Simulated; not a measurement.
# HfCrN: one candidate of a structure search, part 2 of 3

Where does this trial cell of HfCrN go when cell and atoms are let free?

DFT PBE, scalar-relativistic, plane waves, PAW. Earlier steps stand in the parts before.

### 4 Full relaxation

The end of the coarse run is made exact in the group found at a tolerance of 0.06 Å and reduced to its primitive cell.

Contents of input.yaml:

```yaml
crystal:
  lattice:
    - [3.7513100177, 0.0, 0.0]
    - [-1.8756550088, 3.2487297728, 0.0]
    - [0.0, 0.0, 3.8121925798]
  atoms:
    - { symbol: Hf, position: [0.0, 0.0, 0.5] }
    - { symbol: Cr, position: [0.6666666667, 0.3333333333, 0.0], spin: 1.95 }
    - { symbol: "N", position: [0.6666666667, 0.3333333333, 0.5] }
basis:
  ecutwfc: 420
kpoints:
  mp_grid: { grid: [12, 12, 12] }
hamiltonian:
  xc: pbe
scf:
  occupations: { method: gaussian, width: 0.1 }
output:
  forces: true
  stress: true
  eigenvalues: true
  populations: true
magnetization:
  spin_polarized: true
relax:
  adjacent_minimum: "off"
  f_tol: 0.01
  max_steps: 80
  cell: { stress_tol: 0.05 }
```

The run is started by

```bash
dft run input.yaml --threads 1 --pin off --max-ram 2560MiB --backend cpu --events-out ev --progress --plain --runs-dir out
```

Log:

```text
Warning: RAYON_NUM_THREADS=1 ignored (pool sized by the plan → 1); use --threads N
Engine: dft, x86_64-unknown-linux-gnu
Pseudopotentials: kind: paw
Pseudopotential: Hf, paw, valence charge 26, recommended cutoff 420 eV (normal), Hf.paw
Pseudopotential: Cr, paw, valence charge 14, recommended cutoff 420 eV (normal), Cr.paw
Pseudopotential: N, paw, valence charge 5, recommended cutoff 420 eV (normal), N.paw
Functional definition: PBE
  parameter kappa = 0.804
  parameter beta = 0.06672455060314922
  exchange = pbe_x(kappa = kappa, mu = beta*pi^2/3)
  correlation = pbe_c(beta = beta)
Crystal: 3 atoms, lattice volume = 46.459 Å³
Basis set: ecut = 420 eV, 901 PW (Γ), exchange–correlation on 54×54×54 points (8 copies of the dense FFT grid, shifted against one another)
Bands: 29, of which v1, the nominal top of the filled ones, is band 23 counted from 1 (22 counted from 0)
Symmetry: 12 space group operations
Space group: P-6m2 (ITA 187), of the structure as read, at distance tolerance 3.6e-5 Å
Magnetic group: BNS 187.209 (UNI 1439), of the structure as read, at distance tolerance 3.6e-5 Å
k-points: 133 of 1728 (time reversal used)
Non-local potential: Hf, projectors of the file, l = 0: 3, l = 1: 2, l = 2: 2, l = 3: 3
Non-local potential: Cr, projectors of the file, l = 0: 3, l = 1: 2, l = 2: 3, l = 3: 1
Non-local potential: N, projectors of the file, l = 0: 2, l = 1: 2, l = 2: 1
PAW form: soft (Blöchl's): semilocal exchange-correlation on the pseudo side does not see the compensation charge
PAW one-centre angular grid: Hf, 590 points (default); XC on 64 Gauss nodes
PAW one-centre angular grid: Cr, 590 points (default); XC on 64 Gauss nodes
PAW one-centre angular grid: N, 110 points (default); XC on 64 Gauss nodes
Initial density: superposition of atomic densities (chi_scale 0.1, normalization cell, long waves kept (reshape's long-wave potential 0.00 eV rms))
Starting moments: Σ|m| = 1.95 μB on 1 of 3 sites
Initial wavefunctions: pseudopotential atomic-orbital guess
Functional: x = pbe(κ = 0.804, μ = 0.2195149727645171), c = pbe(β = 0.06672455060314922)
SCF iter   1: F=—  HF=-19487.382723 eV  |F-HF|=—  |Δ(HF+E_count)|=         —  Δρ=1.31e-1 (↑1.31e-1 ↓8.72e-2)  dr2=2.79e1  dr2_m=3.16e-1  M=1.096 μB ∫|m|=1.561 μB  β_m=0.30  ethr=3.10e-3  ⟨swp⟩=3.8  Hψ=25372  notcnv=0
Mixer restart at iter 1: flushing history
preconditioner: auto → Kerker (q_TF=auto, 2.714 Å⁻¹)  [metal: Δε(μ)=0.006 eV  Ē_g=12.476 eV  σ=0.100 eV  W_gap=0.03  n_scr=20 (ndim 8)  ℏωp=29.3 eV  f_vac=0.000  D(μ)=2.02/eV (n_scr^D=20)]
spin=Collinear: Kerker preconditioning applied to the charge; magnetization (m = ρ↑ − ρ↓) channel mixes plain (no charge-response kernel on spin).
SCF iter   2: F=—  HF=-19485.397467 eV  |F-HF|=—  |Δ(HF+E_count)|=    1.99e0  Δρ=4.88e-2 (↑4.88e-2 ↓4.16e-2)  dr2=5.79e0  dr2_m=3.02e-2  M=1.234 μB ∫|m|=1.656 μB  β_m=0.39  ethr=3.10e-3  ⟨swp⟩=3.1  Hψ=18531  notcnv=0  defer=343
SCF iter   3: F=—  HF=-19484.172379 eV  |F-HF|=—  |Δ(HF+E_count)|=    1.23e0  Δρ=1.99e-2 (↑1.99e-2 ↓1.53e-2)  dr2=3.97e-1  dr2_m=1.46e-2  M=1.364 μB ∫|m|=1.707 μB  β_m=0.67  ethr=3.10e-3  ⟨swp⟩=3.0  Hψ=14440  notcnv=0  defer=339
SCF iter   4: F=—  HF=-19484.387028 eV  |F-HF|=—  |Δ(HF+E_count)|=   2.15e-1  Δρ=6.54e-3 (↑6.54e-3 ↓5.49e-3)  dr2=8.74e-2  dr2_m=1.18e-3  M=1.394 μB ∫|m|=1.707 μB  β_m=0.62  ethr=8.82e-4  ⟨swp⟩=3.0  Hψ=18045  notcnv=0  defer=342
SCF iter   5: F=—  HF=-19484.423603 eV  |F-HF|=—  |Δ(HF+E_count)|=         —  Δρ=2.11e-2 (↑2.11e-2 ↓9.53e-3)  dr2=1.20e-1  dr2_m=9.45e-2  M=1.708 μB ∫|m|=2.021 μB  β_m=0.62  ethr=1.94e-4  ⟨swp⟩=2.3  Hψ=12035  notcnv=0  defer=342
Mixer restart at iter 5: flushing history
SCF iter   6: F=—  HF=-19484.442516 eV  |F-HF|=—  |Δ(HF+E_count)|=   1.89e-2  Δρ=7.59e-3 (↑7.59e-3 ↓5.90e-3)  dr2=3.09e-2  dr2_m=1.66e-2  M=1.726 μB ∫|m|=2.052 μB  β_m=0.80  ethr=1.94e-4  ⟨swp⟩=2.5  Hψ=14606  notcnv=0  defer=342
SCF iter   7: F=—  HF=-19484.442512 eV  |F-HF|=—  |Δ(HF+E_count)|=   3.38e-6  Δρ=9.73e-3 (↑9.73e-3 ↓4.98e-3)  dr2=1.95e-2  dr2_m=2.22e-2  M=1.873 μB ∫|m|=2.211 μB  β_m=0.77  ethr=6.87e-5  ⟨swp⟩=2.0  Hψ=15472  notcnv=0  defer=343
SCF iter   8: F=—  HF=-19484.430631 eV  |F-HF|=—  |Δ(HF+E_count)|=   1.19e-2  Δρ=2.52e-3 (↑2.52e-3 ↓1.82e-3)  dr2=9.35e-3  dr2_m=1.30e-4  M=1.901 μB ∫|m|=2.252 μB  β_m=0.88  ethr=4.34e-5  ⟨swp⟩=2.1  Hψ=14270  notcnv=0  defer=343
SCF iter   9: F=—  HF=-19484.434491 eV  |F-HF|=—  |Δ(HF+E_count)|=   3.86e-3  Δρ=1.78e-3 (↑1.35e-3 ↓1.78e-3)  dr2=7.92e-4  dr2_m=9.62e-4  M=1.950 μB ∫|m|=2.295 μB  β_m=0.94  ethr=2.08e-5  ⟨swp⟩=3.0  Hψ=15036  notcnv=0  defer=332
SCF iter  10: F=—  HF=-19484.435203 eV  |F-HF|=—  |Δ(HF+E_count)|=   7.13e-4  Δρ=3.00e-3 (↑3.00e-3 ↓1.27e-3)  dr2=1.58e-3  dr2_m=1.78e-3  M=2.032 μB ∫|m|=2.366 μB  β_m=0.94  ethr=1.76e-6  ⟨swp⟩=2.0  Hψ=13786  notcnv=0  defer=333
SCF iter  11: F=—  HF=-19484.434706 eV  |F-HF|=—  |Δ(HF+E_count)|=   4.98e-4  Δρ=3.36e-4 (↑3.36e-4 ↓3.08e-4)  dr2=3.23e-4  dr2_m=1.90e-6  M=2.037 μB ∫|m|=2.371 μB  β_m=0.91  ethr=1.76e-6  ⟨swp⟩=2.0  Hψ=14165  notcnv=0  defer=331
SCF iter  12: F=—  HF=-19484.434680 eV  |F-HF|=—  |Δ(HF+E_count)|=   2.61e-5  Δρ=5.89e-4 (↑5.89e-4 ↓4.11e-4)  dr2=5.89e-5  dr2_m=9.61e-5  M=2.051 μB ∫|m|=2.382 μB  β_m=0.87  ethr=7.18e-7  ⟨swp⟩=2.0  Hψ=11466  notcnv=0  defer=331
SCF iter  13: F=—  HF=-19484.434490 eV  |F-HF|=—  |Δ(HF+E_count)|=   1.90e-4  Δρ=2.02e-4 (↑2.02e-4 ↓1.38e-4)  dr2=8.80e-6  dr2_m=1.11e-5  M=2.057 μB ∫|m|=2.387 μB  β_m=0.94  ethr=1.31e-7  ⟨swp⟩=2.0  Hψ=13200  notcnv=0  defer=331
SCF iter  14: F=—  HF=-19484.434486 eV  |F-HF|=—  |Δ(HF+E_count)|=   4.26e-6  Δρ=1.71e-5 (↑1.71e-5 ↓1.66e-5)  dr2=7.12e-7  dr2_m=2.69e-8  M=2.059 μB ∫|m|=2.388 μB  β_m=0.97  ethr=1.96e-8  ⟨swp⟩=2.0  Hψ=13312  notcnv=0  defer=331
SCF iter  15: F=—  HF=-19484.434486 eV  |F-HF|=—  |Δ(HF+E_count)|=   1.72e-8  Δρ=6.34e-6 (↑6.34e-6 ↓5.53e-6)  dr2=2.36e-8  dr2_m=9.81e-9  M=2.058 μB ∫|m|=2.388 μB  β_m=0.98  ethr=1.58e-9  ⟨swp⟩=2.1  Hψ=9877  notcnv=0  defer=331
SCF iter  16: F=-19484.434486 eV  HF=-19484.434486 eV  |F-HF|=1.28e-9  |Δ(HF+E_count)|=   1.06e-8  Δρ=1.18e-6 (↑1.13e-6 ↓1.18e-6)  dr2=1.90e-9  dr2_m=9.91e-11  M=2.058 μB ∫|m|=2.388 μB  ethr=5.24e-11  ⟨swp⟩=6.9  Hψ=30963  notcnv=0
SCF 1 converged in 16 iterations: F = -19484.434486 eV  dr2 = 1.90e-9
relax step   1: F+E_penalty+E_count = -19484.43448554 eV  Δ(F+E_penalty+E_count) = +0.000e0 eV  max|allowed force component| = 1.974e-16 eV/Å  Δτ_max = 0.0000 Å  P = -0.542 GPa  Ω = 46.459 Å³  (16 SCF iters, dr2 threshold 1.00e-7 eV, accepted)
[... from here on, the SCF cycles and remarks between the steps are left out ...]
relax step   2: F+E_penalty+E_count = -19484.43526696 eV  Δ(F+E_penalty+E_count) = -7.814e-4 eV  max|allowed force component| = 1.542e-16 eV/Å  Δτ_max = 0.0000 Å  P = +0.152 GPa  Ω = 46.243 Å³  energy of the carried Pulay correction = +3.602e-4 eV  (9 SCF iters, dr2 threshold 3.00e-7 eV, accepted)
relax step   3: F+E_penalty+E_count = -19484.43526164 eV  Δ(F+E_penalty+E_count) = +5.323e-6 eV  max|allowed force component| = 3.053e-16 eV/Å  Δτ_max = 0.0000 Å  P = +0.117 GPa  Ω = 46.266 Å³  energy of the carried Pulay correction = +3.237e-4 eV  (8 SCF iters, dr2 threshold 2.94e-7 eV, accepted)
relax step   4: F+E_penalty+E_count = -19484.36302675 eV  Δ(F+E_penalty+E_count) = +7.223e-2 eV  max|allowed force component| = 3.115e-16 eV/Å  Δτ_max = 0.0000 Å  P = -8.148 GPa  Ω = 49.675 Å³  energy of the carried Pulay correction = -4.995e-3 eV  (11 SCF iters, dr2 threshold 3.00e-7 eV, rejected (line search))
relax step   5: F+E_penalty+E_count = -19484.43549473 eV  Δ(F+E_penalty+E_count) = -2.331e-4 eV  max|allowed force component| = 1.604e-16 eV/Å  Δτ_max = 0.0000 Å  P = -0.030 GPa  Ω = 46.388 Å³  energy of the carried Pulay correction = +1.294e-4 eV  (16 SCF iters, accepted)
relax step   6: F+E_penalty+E_count = -19484.44349458 eV  Δ(F+E_penalty+E_count) = -8.000e-3 eV  max|allowed force component| = 3.022e-16 eV/Å  Δτ_max = 0.0000 Å  P = -0.967 GPa  Ω = 46.887 Å³  energy of the carried Pulay correction = -6.330e-4 eV  (11 SCF iters, dr2 threshold 3.00e-7 eV, accepted)
relax step   7: F+E_penalty+E_count = -19484.44701980 eV  Δ(F+E_penalty+E_count) = -3.525e-3 eV  max|allowed force component| = 1.696e-16 eV/Å  Δτ_max = 0.0000 Å  P = -1.267 GPa  Ω = 46.987 Å³  energy of the carried Pulay correction = -7.728e-4 eV  (9 SCF iters, dr2 threshold 3.00e-7 eV, accepted)
relax step   8: F+E_penalty+E_count = -19484.45203169 eV  Δ(F+E_penalty+E_count) = -5.012e-3 eV  max|allowed force component| = 1.203e-16 eV/Å  Δτ_max = 0.0000 Å  P = +0.099 GPa  Ω = 46.610 Å³  energy of the carried Pulay correction = -1.181e-4 eV  (10 SCF iters, dr2 threshold 3.00e-7 eV, accepted)
relax step   9: F+E_penalty+E_count = -19484.45200269 eV  Δ(F+E_penalty+E_count) = +2.900e-5 eV  max|allowed force component| = 2.560e-16 eV/Å  Δτ_max = 0.0000 Å  P = +0.025 GPa  Ω = 46.639 Å³  energy of the carried Pulay correction = -1.635e-4 eV  (7 SCF iters, dr2 threshold 4.93e-8 eV, accepted)
relax step  10: F+E_penalty+E_count = -19484.45306919 eV  Δ(F+E_penalty+E_count) = -1.066e-3 eV  max|allowed force component| = 2.621e-16 eV/Å  Δτ_max = 0.0000 Å  P = +0.061 GPa  Ω = 46.639 Å³  stress off target by 2.14e-1 GPa  SCF on the basis re-selected at this cell (its energy is not comparable with the rows above)  (9 SCF iters)
relax step  11: F+E_penalty+E_count = -19484.45306731 eV  Δ(F+E_penalty+E_count) = +1.874e-6 eV  max|allowed force component| = 2.220e-16 eV/Å  Δτ_max = 0.0000 Å  P = -0.006 GPa  Ω = 46.695 Å³  energy of the carried Pulay correction = -8.129e-5 eV  (10 SCF iters, dr2 threshold 1.15e-7 eV, accepted)
relax step  12: F+E_penalty+E_count = -19484.45314587 eV  Δ(F+E_penalty+E_count) = -7.855e-5 eV  max|allowed force component| = 2.498e-16 eV/Å  Δτ_max = 0.0000 Å  P = -0.006 GPa  Ω = 46.695 Å³  stress off target by 2.71e-2 GPa  SCF on the basis re-selected at this cell (its energy is not comparable with the rows above)  (9 SCF iters)
basis re-selected at this cell: Δ(F+E_penalty+E_count) = -7.855e-5 eV, ΔP = +0.000 GPa vs the last step (what re-selecting the basis moved, of the pressure what is left beyond the Pulay correction that the steps carried, after the strain that the cell walked since its last selection, with what the two solves' SCF thresholds leave and, on support functions, any second-order correction that the steps lacked; it is no measure of the basis error at this ecutwfc). This SCF's stress stands 2.71e-2 GPa from its target on what of the cell is left free (relax.cell.stress_tol is 5.00e-2 GPa) and its largest allowed force component is 2.50e-16 eV/Å (relax.f_tol is 1.00e-2 eV/Å): within both
SCF converged after 9 iterations
Magnetization: 2.7757 μB (23.8878 up, 21.1122 down)
Absolute magnetization: 2.9639 μB (∫|ρ↑−ρ↓|, with the PAW one-centre terms)
Spin contamination: 0.1474 ħ² per cell (⟨S²⟩ above its minimum at these occupations)
Per-site moments (μB) at R_I (Å): [(0.004467109888415704, 0.8788816132873262), (2.1847807930806256, 0.8165866797247197), (-0.010597712049611989, 0.8165866797247197)]
Free energy (F): -19484.453146 eV
Harris-Foulkes:  -19484.453146 eV  (|F-HF|=0.00e0)
Internal energy: -19484.440580 eV  (E = F + TS)
E sigma→0 (E₀):  -19484.446863 eV
Entropy (-TS):   -0.012565 eV (-4.188 meV/atom)
Fermi energy:    15.604212 eV
--- Per-component energies (eV) ---
  E_band       = -248.081174
  E_kinetic    = 896.941609
  E_local      = -7532.521081  (includes V_loc(G=0)·N_el)
  E_nonlocal   = -1115.600897
  E_hartree    = 3430.686433
  E_xc         = -498.249079
  E_vxc        = -518.673196  (∫ρ·V_xc dr)
  E_paw        = -8252.813730  (= ΣΔE_a)
  E_vpaw       = 1160.399088  (= ΣTr[D̂ρ^β])
  E_aug_tail   = 0.000467  (compensation charges beyond the density's cutoff)
  E_ewald      = -6412.884301
  E_smearing   = -0.012565  (= −TS)
  E_closure    = -0.000000  (closes the sum)
  Σ components = -19484.453146   (vs F -19484.453146, Δ=0.00e0)
--- Forces (eV/Å), atoms counted from 1 ---
  atom   1  Hf     0.00000000     0.00000000     0.00000000
  atom   2  Cr     0.00000000    -0.00000000     0.00000000
  atom   3  N     -0.00000000    -0.00000000     0.00000000
  max |Σ_I F_I| component: 1.94e-16 eV/Å
--- Stress (GPa, compression-positive) ---
        0.004015       0.000000      -0.000000
        0.000000       0.004015      -0.000000
       -0.000000      -0.000000      -0.027053
  P = ⅓ Tr σ = -0.0063 GPa (-0.063 kbar)
--- Band table (eV; the first three rows and the last of 266) ---
  k-point 0 ↑: bands = ["-56.9244", "-46.5847", "-28.4463", "-28.2310", "-28.2310", "-15.3314", "-15.3314", "-15.1732", "-0.7450", "3.4790", "3.4790", "3.4843", "3.4928", "3.4928", "3.4951", "3.5395", "10.0826", "10.0826", "10.8672", "11.6596", "13.9909", "13.9909", "14.4423", "14.4423", "16.4323", "18.5043", "18.8548", "18.8548", "22.8907"]
[... 3 lines left out ...]
--- Relaxed structure (10 steps of the walk, 9 accepted, 2 SCFs on fresh bases) ---
  F+E_penalty+E_count = -19484.45314587 eV   max|allowed force component| = 2.498e-16 eV/Å   (the final SCF, on the basis selected at the relaxed cell)
  cell:  # Å, volume = 46.6953 Å³
    - [3.690345716489093, -2.839837726476121e-11, 1.1918466072462146e-29]
    - [-1.845172858219953, 3.19593313924084, -1.3413202098768912e-18]
    - [-1.310491889356594e-33, -1.5739600732624939e-18, 3.959208144119853]
  atoms:
    - { symbol: Hf, position: [-3.700743415524894e-17, 6.788903053965006e-33, 0.5] }
    - { symbol: Cr, position: [0.6666666666666666, 0.3333333333333333, 1.0351873451081393e-33] }
    - { symbol: N, position: [0.6666666666666666, 0.3333333333333333, 0.5] }
--- Löwdin populations: 3 sites ---
  site symbol       q [e]    m [muB]
     0     Hf     25.4510    -0.0653
     1     Cr     13.6396     2.8638
     2      N      5.7344    -0.0103
  spilling = 0.003888 (of n_electrons = 45.000000)
```

It took 15 min on 1 thread of AMD EPYC (Zen 3), shared host; peak memory 0.66 GiB.

Step by step:

| step | energy from step 1 (eV/cell) | largest force component (eV/Å) | pressure (GPa) | volume (Å³) |
| --- | --- | --- | --- | --- |
| 1 | 0.0000 | 0.0000 | -0.54 | 46.46 |
| 2 | -0.0008 | 0.0000 | 0.15 | 46.24 |
| 3 | -0.0008 | 0.0000 | 0.12 | 46.27 |
| 4 | 0.0715 | 0.0000 | -8.15 | 49.68 |
| 5 | -0.0010 | 0.0000 | -0.03 | 46.39 |
| 6 | -0.0090 | 0.0000 | -0.97 | 46.89 |
| 7 | -0.0125 | 0.0000 | -1.27 | 46.99 |
| 8 | -0.0175 | 0.0000 | 0.10 | 46.61 |
| 9 | -0.0175 | 0.0000 | 0.03 | 46.64 |
| 10 | -0.0186 | 0.0000 | 0.06 | 46.64 |
| 11 | -0.0186 | 0.0000 | -0.01 | 46.70 |
| 12 | -0.0187 | 0.0000 | -0.01 | 46.70 |

Step 1 is the start. Steps 10, 12 each repeat the geometry before them on a plane-wave basis chosen anew, so the energy can jump there without any move. Step 4 was tried and not accepted.

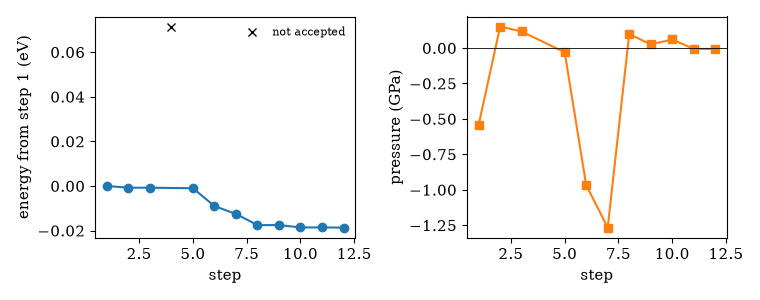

Energy and pressure along the relaxation.

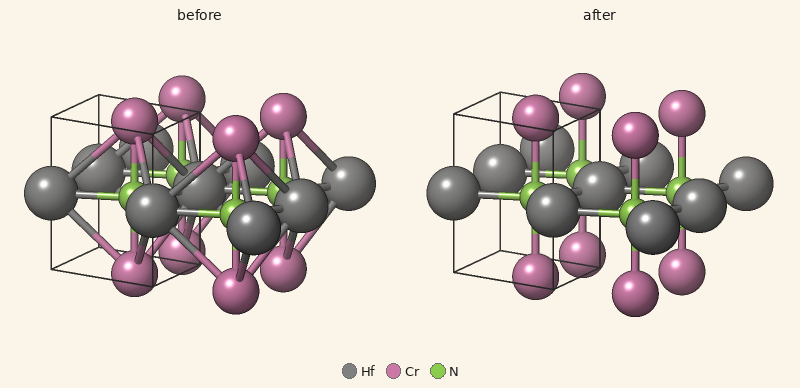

Before and after, at one scale.

|  | before | after | change |
| --- | --- | --- | --- |
| a (Å) | 3.751 | 3.690 | -1.6 % |
| b (Å) | 3.751 | 3.690 | -1.6 % |
| c (Å) | 3.812 | 3.959 | +3.9 % |
| volume (Å³/atom) | 15.49 | 15.57 | +0.5 % |
| shortest distance (Å) | 1.906 | 1.980 | +3.9 % |
| space group (0.01 Å) | P-6m2 | P-6m2 | same |

The run keeps the 12 symmetry operations of the start, so it could not have lowered the symmetry.

By site:

| atom | moment in the atom's sphere (μB) | Löwdin electrons |
| --- | --- | --- |
| Hf1 | 0.00 | 25.45 |
| Cr2 | 2.18 | 13.64 |
| N3 | -0.01 | 5.73 |

The Löwdin counts miss 0.18 of the 45 electrons, which the atomic orbitals do not span, so they are no charges.

(Continued in part 3 of 3.)
